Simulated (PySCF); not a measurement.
## Electronic structure of C6H9FOSi (SMILES O=C/C=C(\F)[SiH2]C1CC1) in real space

```xyz
18

O     4.4380    0.5196    0.6647
C     3.5870    0.4059   -0.1819
C     2.2678   -0.1761    0.0458
C     1.3146   -0.2878   -0.8852
F     1.5699    0.1634   -2.1312
Si   -0.4470   -0.9843   -0.6708
C    -1.5557    0.4774   -0.2487
C    -1.6844    0.9437    1.1785
C    -2.8328    0.2619    0.5175
H     3.7609    0.7472   -1.2189
H     2.0597   -0.5356    1.0417
H    -0.3963   -1.9484    0.4294
H    -0.8256   -1.6011   -1.9429
H    -1.5960    1.2668   -0.9919
H    -1.1470    0.4073    1.9459
H    -1.7490    2.0056    1.3625
H    -3.6959    0.8502    0.2445
H    -3.0769   -0.7422    0.8294
```

Geometry: GFN2-xTB.

Theory: PBE0/pcSseg-1, SCF density, gas phase, non-relativistic (PySCF 2.14.0).

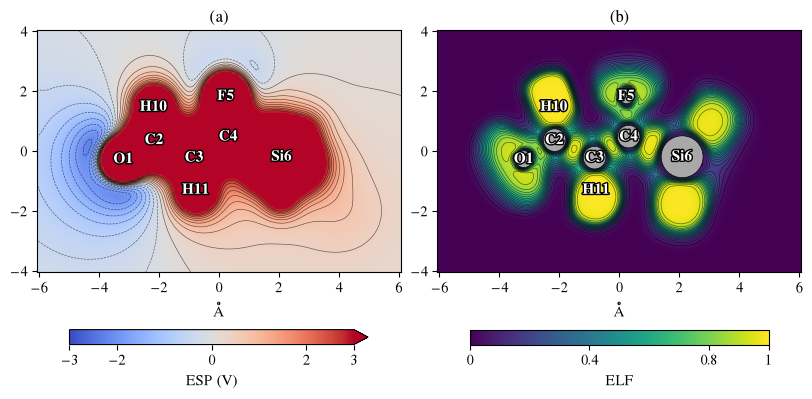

Figure 1. (a) electrostatic potential; (b) electron localisation function on the plane of atoms C2, C3 and H11. Grey discs cover the atomic cores in the ELF map.

### Describe what can be read from this map.

The plane passes through O, C, F, Si and H nuclei.
C–O (1.21 Å): the ELF peaks at about 0.85 between the atoms: a short, multiple covalent bond.
C–C (1.34 Å): the ELF peaks at about 0.95 between the atoms: a multiple bond.
C–F (1.35 Å): the ELF peaks at about 0.85 between the atoms, as expected for a polar covalent bond.
C–Si (1.91 Å): the ELF peaks at about 1 between the atoms, as expected for a covalent bond.
C–H (1.08 Å): the ELF climbs to about 1 towards the hydrogen, as it does in any bond to H; a covalent bond by its length.
The ELF also peaks beside O1 and F5, away from the bonds: lone-pair regions.
In this plane, outside the dense part of the molecule, the potential is most negative (−2.2 V) near O1.

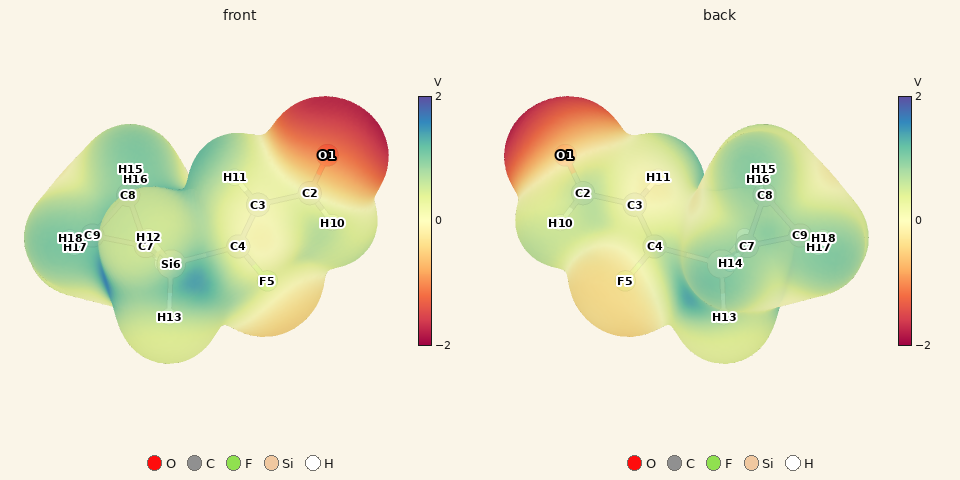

Figure 2. The molecular electrostatic potential painted on the density surface at 0.002 e/bohr³, seen from the front and from behind; red is negative and blue positive.

### Describe the electrostatic potential map.

The most negative region (about −1.8 V, or −42 kcal/mol for a unit charge) lies over O1, the most positive (about +1.5 V, or +35 kcal/mol for a unit charge) over Si6. O1 is a likely acceptor of a hydrogen bond.

Time and hardware: the PBE0/pcSseg-1 NMR shielding run behind this (18 atoms in its input) took 85 s (wall time) on one thread of Arm Neoverse N1, with a peak memory of 0.92 GiB. The host was shared with other jobs, which can slow a run.
